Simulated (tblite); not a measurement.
# C2H12ClFS5Si5: the cost of one run

Programs: PySCF 2.14.0 with density-fitted response routines of our own, and tblite 0.8.0. All values are computed, except where a source is named. Atoms count from 0 throughout.

## 1. The starting structure

26 atoms, charge 0, multiplicity 1; geometry from: MMFF94s geometry. This is the first candidate.

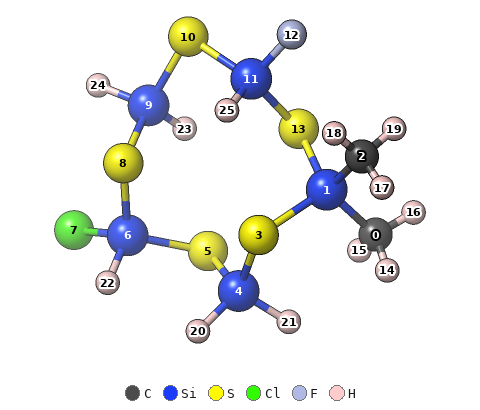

The starting geometry (carbon dark grey, silicon blue, sulfur yellow, chlorine green, fluorine light blue, hydrogen pink), atoms numbered.

## 2. GFN2-xTB relaxation, isomer A, conformer 1

The job: settings as JSON, then the geometry in Å.

```
{"job": {"xc": "GFN2-xTB", "basis": "xTB", "kind": "relax"}, "charge": 0, "multiplicity": 1}
C     -2.618600     0.942600    -1.454300
Si    -1.806700    -0.196000    -0.256800
C     -3.074300    -1.378700     0.419300
S     -0.972300     0.866500     1.405300
Si    -0.086300     2.572100     0.542400
S      1.566000     2.071700    -0.682200
Si     2.970700     1.732300     0.871900
Cl     4.865900     2.076400     0.177300
S      2.826500    -0.226600     1.697900
Si     3.265800    -1.336100    -0.050600
S      2.339500    -3.248500    -0.031500
Si     0.326200    -2.625300     0.227200
F     -0.622000    -3.909400     0.124000
S     -0.275300    -1.269600    -1.299500
H     -3.328400     1.627800    -0.944400
H     -1.909200     1.556900    -1.993300
H     -3.199700     0.379800    -2.189300
H     -3.941800    -0.828400     0.815200
H     -2.696400    -1.998900     1.230100
H     -3.451700    -2.033800    -0.367100
H      0.336100     3.511700     1.607200
H     -1.101900     3.264300    -0.290500
H      2.777300     2.724400     1.972800
H      2.902400    -0.643300    -1.302100
H      4.735600    -1.545100    -0.069200
H      0.151500    -2.064200     1.586200
```

Command:

```
$ OMP_NUM_THREADS=1 python ens_run.py task.json out
```

This one command runs the whole study; its stages follow in the order run.

Q: Estimate the wall time of this first job on 1 thread of Arm Neoverse V2, shared host.

About 8.5 s.
